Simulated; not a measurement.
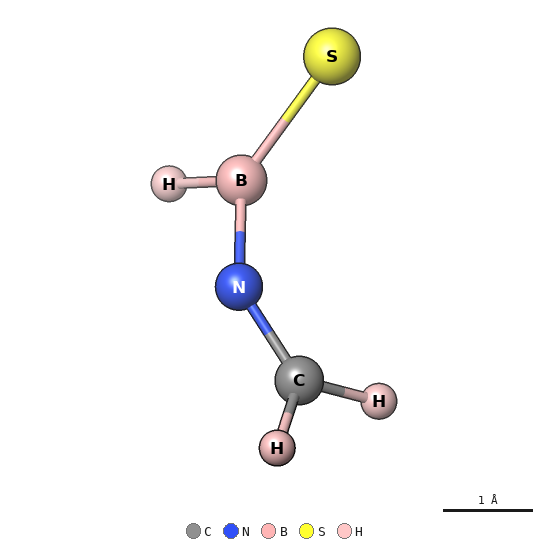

Depth is shown by fading: the farther an atom, the more it takes the colour of the background. State: charge −1, singlet. The computed structure is the end point of a PBE-D4/def2-SVPD optimisation. No frequency run is at hand to confirm it as a minimum. Masses are those of the most abundant isotopes; constants are for the rigid equilibrium geometry.

Classify the rotor and give the rotational constants (GHz).

Answer. An asymmetric top (C1): A = 25.6, B = 2.95, C = 2.74 GHz. Ray's parameter κ is −0.98, close to the prolate limit.

A run of the calculation behind this (7 atoms in its input) took 41 s of wall time on 2 threads of Arm Neoverse V2. The host was shared, and the program was a development build.
